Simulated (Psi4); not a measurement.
**HSE06/cc-pVDZ run of BBr2F (dibromofluoroborane)**

What is the vertical singlet–triplet gap of BBr2F (dibromofluoroborane) at HSE06/cc-pVDZ? Input form: a Python script.

The results are computed with Psi4 1.11.

### 1 The system as given

BBr2F: 4 atoms, total charge 0, spin state singlet. As SMILES, `FB(Br)Br`. The shape is that of a PBE0-D4/def2-TZVP optimisation.

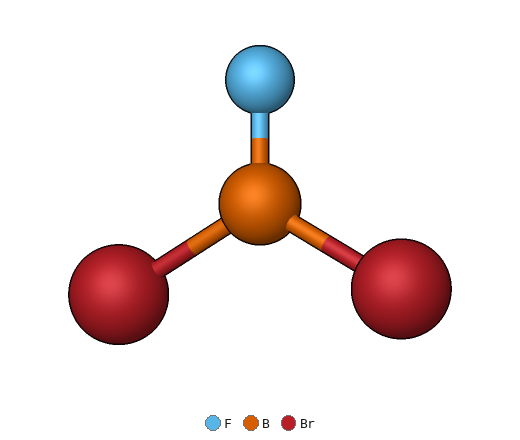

Viewed from a chosen angle; fluorine blue, boron orange, bromine red.

### 2 The energy at HSE06/cc-pVDZ

calc.py

```python
import psi4

psi4.set_memory(2200000000)
psi4.set_num_threads(1)
psi4.set_output_file('run.log', False)

molecule = psi4.geometry("""
0 1
F      1.316550     0.465960     0.364370
B      0.123960     0.043770     0.034160
Br    -0.483040    -1.629420     0.701450
Br    -0.957470     1.119690    -1.099980
symmetry c1
""")

psi4.set_options({
    'basis': 'cc-pVDZ',
    'puream': True,
    'e_convergence': 1e-09,
    'd_convergence': 1e-08,
    'scf_type': 'pk',
    'dft_radial_points': 99,
    'dft_spherical_points': 590,
})

result, w = psi4.energy("hse06", molecule=molecule, return_wfn=True)
psi4.oeprop(w, "LOWDIN_CHARGES", "MAYER_INDICES", "MULLIKEN_CHARGES")
print(f'hse06 energy: {result:.10f} Eh')
for k, v in sorted(psi4.core.scalar_variables().items()):
    print(f'{k:45s} {v:18.10f}')
```

Run with:

```sh
$ python calc.py
```

run.log:

```text
[...]
  Running in c1 symmetry.
[...]
  Nuclear repulsion =  430.663016420337158
[...]
  Multiplicity = 1
[...]
  Nalpha       = 42
  Nbeta        = 42
[...]
    Number of basis functions: 82
[...]
   @RKS iter   1: -5272.08297351822785   -2.64211e+00   1.04278e-02 ADIIS/DIIS
[...]
   @RKS iter  10: -5272.33540955732497   -3.09228e-11   5.37022e-09 DIIS
[...]
    Orbital Energies [Eh]
    ---------------------
    Doubly Occupied:
       1A   -483.294886     2A   -483.294883     3A    -62.690653
       4A    -62.690651     5A    -56.455892     6A    -56.455890
       7A    -56.454162     8A    -56.454160     9A    -56.453520
      10A    -56.453518    11A    -24.817049    12A     -8.802068
      13A     -8.802041    14A     -6.933807    15A     -6.607527
      16A     -6.607524    17A     -6.600329    18A     -6.600327
      19A     -6.598126    20A     -6.598123    21A     -2.687385
      22A     -2.687382    23A     -2.685443    24A     -2.685439
      25A     -2.683696    26A     -2.683680    27A     -2.677796
      28A     -2.677793    29A     -2.677686    30A     -2.677683
      31A     -1.276128    32A     -0.827636    33A     -0.799952
      34A     -0.590627    35A     -0.507201    36A     -0.498571
[...]
  @RKS Final Energy: -5272.33540955732497
   => Energetics <=
    Nuclear Repulsion Energy =            430.6630164203371578
    One-Electron Energy =               -8194.5454655531466415
    Two-Electron Energy =                2641.0129485406837375
    DFT Exchange-Correlation Energy =    -149.4659089651983095
    Empirical Dispersion Energy =           0.0000000000000000
    VV10 Nonlocal Energy =                  0.0000000000000000
    Total Energy =                      -5272.3354095573240556
[...]
 Multipole Moments:
 ------------------------------------------------------------------------------------
     Multipole            Electronic (a.u.)      Nuclear  (a.u.)        Total (a.u.)
 ------------------------------------------------------------------------------------
 L = 1.  Multiply by 2.5417464519 to convert [e a0] to [Debye]
 Dipole X            :         -2.1387121            2.0637667           -0.0749454
 Dipole Y            :         -0.7569804            0.7303475           -0.0266329
 Dipole Z            :         -0.5919060            0.5710683           -0.0208376
 Magnitude           :                                                    0.0822212
[...]
  Mulliken Charges: (a.u.)
   Center  Symbol    Alpha    Beta     Spin     Total
       1     F     4.51941  4.51941  0.00000 -0.03881
       2     B     2.41588  2.41588  0.00000  0.16824
       3    BR    17.53235 17.53235  0.00000 -0.06471
       4    BR    17.53236 17.53236  0.00000 -0.06472
   Total alpha = 42.00000, Total beta = 42.00000, Total charge = -0.00000
  Lowdin Charges: (a.u.)
   Center  Symbol    Alpha    Beta     Spin     Total
       1     F     4.40106  4.40106  0.00000  0.19788
       2     B     2.84826  2.84826  0.00000 -0.69651
[...]
```

On the terminal:

```text
hse06 energy: -5272.3354095573 Eh
CURRENT ENERGY                                  -5272.3354095573
CURRENT REFERENCE ENERGY                        -5272.3354095573
DD SOLVATION ENERGY                                 0.0000000000
DFT FUNCTIONAL TOTAL ENERGY                     -5272.3354095573
DFT TOTAL ENERGY                                -5272.3354095573
DFT VV10 ENERGY                                     0.0000000000
DFT XC ENERGY                                    -149.4659089652
GRID ELECTRONS ALPHA                               42.0000003219
GRID ELECTRONS BETA                                42.0000003219
GRID ELECTRONS TOTAL                               84.0000006437
NUCLEAR REPULSION ENERGY                          430.6630164203
ONE-ELECTRON ENERGY                             -8194.5454655531
PCM POLARIZATION ENERGY                             0.0000000000
PE ENERGY                                           0.0000000000
SCF ITERATION ENERGY                            -5272.3354095573
SCF ITERATIONS                                     10.0000000000
SCF TOTAL ENERGY                                -5272.3354095573
TWO-ELECTRON ENERGY                              2641.0129485407
XC GRID RADIAL POINTS                              99.0000000000
XC GRID SPHERICAL POINTS                          590.0000000000
XC GRID TOTAL POINTS                           216300.0000000000
```

Wall time 78 s (1 thread of AMD EPYC 7R43 (Zen 3), shared host); peak memory 0.97 GiB.

### 3 The triplet, same level

bbr2f.xyz

```xyz
4
BBr2F
F      1.316550     0.465960     0.364370
B      0.123960     0.043770     0.034160
Br    -0.483040    -1.629420     0.701450
Br    -0.957470     1.119690    -1.099980
```

job.py

```python
import psi4

psi4.set_memory(2200000000)
psi4.set_num_threads(1)
psi4.core.set_output_file('bbr2f.out', False)

with open('bbr2f.xyz') as f:
    atoms = ''.join(f.readlines()[2:])
m = psi4.geometry('0 3\n' + atoms + 'symmetry c1')

options = {'basis': 'cc-pVDZ', 'reference': 'uks', 'puream': True, 'e_convergence': 1e-09, 'd_convergence': 1e-08, 'scf_type': 'pk', 'dft_radial_points': 99, 'dft_spherical_points': 590, 'maxiter': 100}
psi4.set_options(options)

result, w = psi4.energy("hse06", return_wfn=True)
print(f'hse06 energy: {result:.10f} Eh')
for k, v in sorted(psi4.core.scalar_variables().items()):
    print(f'{k:45s} {v:18.10f}')
```

Run with:

```sh
$ python job.py
```

bbr2f.out:

```text
[...]
  Running in c1 symmetry.
[...]
  Nuclear repulsion =  430.663016420337158
[...]
  Multiplicity = 3
[...]
  Nalpha       = 43
  Nbeta        = 41
[...]
    Number of basis functions: 82
[...]
   @UKS iter   1: -5271.90357376856446   -2.46271e+00   9.84717e-03 DIIS/ADIIS
[...]
   @UKS iter  14: -5272.12537969357527   -1.81899e-12   8.83048e-09 DIIS
[...]
   @S^2 Observed:                2.006867903E+00
[...]
    Orbital Energies [Eh]
    ---------------------
    Alpha Occupied:
       1A   -483.331827     2A   -483.331826     3A    -62.726197
       4A    -62.726196     5A    -56.492793     6A    -56.492792
       7A    -56.490191     8A    -56.490190     9A    -56.488596
      10A    -56.488595    11A    -24.750105    12A     -8.837689
      13A     -8.837663    14A     -6.828284    15A     -6.644317
      16A     -6.644313    17A     -6.637996    18A     -6.637995
      19A     -6.631017    20A     -6.631016    21A     -2.723720
      22A     -2.723719    23A     -2.723183    24A     -2.723173
      25A     -2.717308    26A     -2.717307    27A     -2.713144
      28A     -2.713141    29A     -2.712137    30A     -2.712133
      31A     -1.214962    32A     -0.852959    33A     -0.829587
      34A     -0.543282    35A     -0.471308    36A     -0.470796
[...]
  @UKS Final Energy: -5272.12537969357527
   => Energetics <=
    Nuclear Repulsion Energy =            430.6630164203371578
    One-Electron Energy =               -8193.0634969496459235
    Two-Electron Energy =                2639.7441544236930895
    DFT Exchange-Correlation Energy =    -149.4690535879600475
    Empirical Dispersion Energy =           0.0000000000000000
    VV10 Nonlocal Energy =                  0.0000000000000000
    Total Energy =                      -5272.1253796935761784
[...]
 Multipole Moments:
 ------------------------------------------------------------------------------------
     Multipole            Electronic (a.u.)      Nuclear  (a.u.)        Total (a.u.)
 ------------------------------------------------------------------------------------
 L = 1.  Multiply by 2.5417464519 to convert [e a0] to [Debye]
 Dipole X            :         -2.7191164            2.0637667           -0.6553497
 Dipole Y            :         -0.9620044            0.7303475           -0.2316569
 Dipole Z            :         -0.7520153            0.5710683           -0.1809470
 Magnitude           :                                                    0.7182548
[...]
```

The script printed:

```text
hse06 energy: -5272.1253796936 Eh
CURRENT ENERGY                                  -5272.1253796936
CURRENT REFERENCE ENERGY                        -5272.1253796936
DD SOLVATION ENERGY                                 0.0000000000
DFT FUNCTIONAL TOTAL ENERGY                     -5272.1253796936
DFT TOTAL ENERGY                                -5272.1253796936
DFT VV10 ENERGY                                     0.0000000000
DFT XC ENERGY                                    -149.4690535880
GRID ELECTRONS ALPHA                               43.0000002853
GRID ELECTRONS BETA                                41.0000003325
GRID ELECTRONS TOTAL                               84.0000006178
NUCLEAR REPULSION ENERGY                          430.6630164203
ONE-ELECTRON ENERGY                             -8193.0634969496
PCM POLARIZATION ENERGY                             0.0000000000
PE ENERGY                                           0.0000000000
SCF ITERATION ENERGY                            -5272.1253796936
SCF ITERATIONS                                     14.0000000000
SCF TOTAL ENERGY                                -5272.1253796936
TWO-ELECTRON ENERGY                              2639.7441544237
XC GRID RADIAL POINTS                              99.0000000000
XC GRID SPHERICAL POINTS                          590.0000000000
XC GRID TOTAL POINTS                           216300.0000000000
```

Run time: 95 s. Hardware: 1 thread of AMD EPYC 7R43 (Zen 3), shared host; peak memory 0.96 GiB.

### 4 Outcome

Level: HSE06/cc-pVDZ.

```
                                        quantity           value
                           singlet: total energy  -5272.33541 Eh
                          singlet: dipole moment          0.21 D
                            singlet: HOMO energy        -8.10 eV
                            singlet: LUMO energy        -1.52 eV
                          singlet: HOMO–LUMO gap         6.58 eV
                           triplet: total energy  -5272.12538 Eh
                          triplet: dipole moment          1.83 D
     triplet: HOMO energy (highest over α and β)        -2.46 eV
                                   triplet: ⟨S²⟩           2.007
vertical energy of the triplet above the singlet        5.715 eV
```

What this shows: At this shape the triplet lies 5.72 eV (132 kcal/mol) above the singlet.
